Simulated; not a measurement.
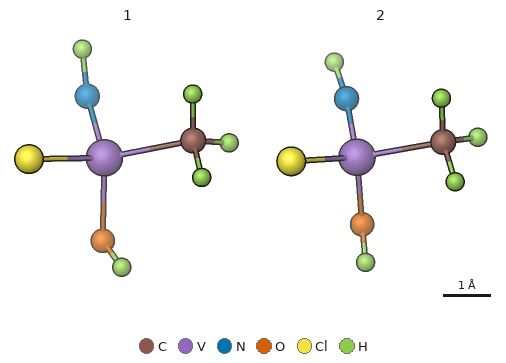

Two geometries of CH5ClNOV (coarse preliminary run), drawn at one scale. One is the start of a relaxation, the other its converged end. Style: ball-and-stick. Shown at a tilt.

Computed with an electronic-structure code, RKS PBE-D4/def2-SVP. Set-up: force threshold 0.03 eV/Å; at most 200 steps.

> Which geometry has the lower energy?

Structure 2 is the relaxed one. The start comes from a force field. The largest move after the best rigid fit is that of an H atom, 0.62 Å. By element the largest moves are H 0.62 Å, O 0.38 Å, N 0.37 Å, Cl 0.23 Å, V 0.13 Å, C 0.09 Å. Some distances before and after: O–V 2.019 → 1.774 Å, N–V 1.823 → 1.613 Å, Cl–V 2.330 → 2.183 Å, C–V 2.103 → 2.021 Å. Among the angles between lasting bonds that change: V–N–H 122.7° → 173.2°, V–O–H 99.2° → 111.3°, O–V–Cl 108.4° → 116.6°. Among other motions, groups turn about O–V by about 20°. The energy falls by 1.796 eV in 12 accepted moves (14 points after the start). Largest force component: 3.7 eV/Å at the start, 0.0065 eV/Å at the end. The line search rejected the trial steps at points 4, 8 of the run, counted from 0.

Timing: the run behind this (10 atoms in its input) took 18 s on 4 threads of Intel Xeon 6975P-C. Command: `dft run in.yaml --threads 4 --pin off --events-out ev --progress --plain --max-ram 10444MiB`. The host was shared, so the time is rough. The program was a development build.
